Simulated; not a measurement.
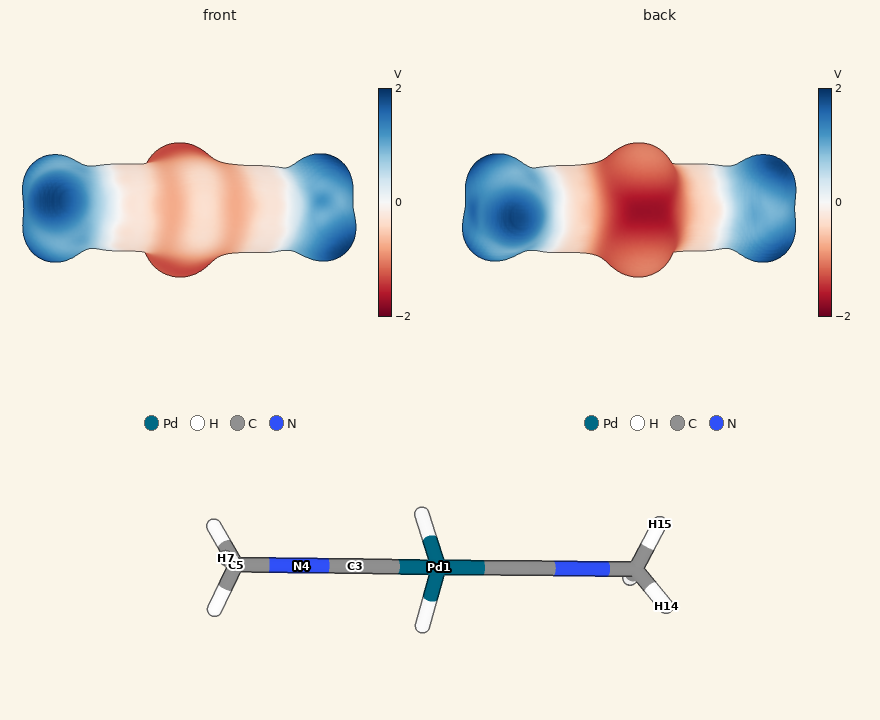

Figure. C₄H₈N₂Pd (triplet). The molecular electrostatic potential painted on the density surface at 0.004 e/bohr³, seen from the front and from behind; red is negative and blue positive. The bare structure is drawn below in the same view.

Geometry: PBE-D4/def2-SVP; core potentials replace the inner electrons of Pd.

Theory: UKS PBE0-D4/def2-TZVP.

```yaml
atoms:
  - { symbol: Pd, position_ang: [-0.0189, 0.0004, 0.2531] }
  - { symbol: H, position_ang: [1.1938, 0.0084, -0.8383] }
  - { symbol: C, position_ang: [-0.0247, 1.9524, 0.4155] }
  - { symbol: N, position_ang: [-0.0221, 3.1340, 0.2828] }
  - { symbol: C, position_ang: [-0.0077, 4.5202, 0.0533] }
  - { symbol: H, position_ang: [0.8552, 4.7999, -0.5880] }
  - { symbol: H, position_ang: [0.0735, 5.0788, 1.0099] }
  - { symbol: H, position_ang: [-0.9401, 4.8406, -0.4585] }
  - { symbol: H, position_ang: [-1.1987, -0.0019, -0.8743] }
  - { symbol: C, position_ang: [-0.0115, -1.9521, 0.4104] }
  - { symbol: N, position_ang: [-0.0013, -3.1331, 0.2742] }
  - { symbol: C, position_ang: [0.0207, -4.5215, 0.0597] }
  - { symbol: H, position_ang: [-0.0983, -4.7534, -1.0204] }
  - { symbol: H, position_ang: [-0.8029, -5.0179, 0.6154] }
  - { symbol: H, position_ang: [0.9831, -4.9549, 0.4051] }
```

### Describe the electrostatic potential map.

The most negative region (about −1.7 V) lies over Pd1, the most positive (about +1.9 V) over the H atoms.

Run time: the PBE0-D4/def2-TZVP single point behind this (15 atoms in its input) took 13 s of wall time on 4 threads of Intel Xeon Platinum 8259CL. Launch command: `dft run in.yaml --threads 4 --pin off --events-out ev --progress --plain --max-ram 8704MiB`. The host was shared with other jobs. The program was a development build.
